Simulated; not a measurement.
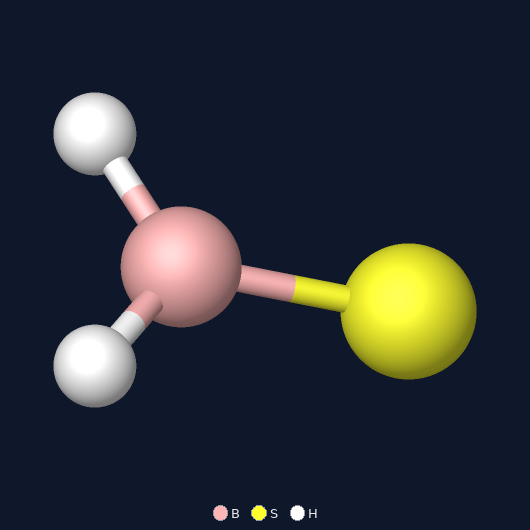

Ball-and-stick drawing of a structure. Every bond is drawn as one stick, whatever its order.

State: charge −1, singlet. The geometry was computed by an optimisation with PBE0-D4/def2-TZVPD. No frequency run is at hand to confirm it as a minimum.

What does the picture show?

The species is BH₂S⁻. SMILES: `B[S-]`. Among its groups: B–H bond. This geometry has C2v symmetry. All atoms lie on one plane. Coordination: 1 B trigonal planar.

Cost: the PBE0-D4/def2-TZVPD relaxation behind this (4 atoms in its input) took 6.5 s on 2 threads of Arm Neoverse V1. The host was shared, so the time is rough. The program was a development build.
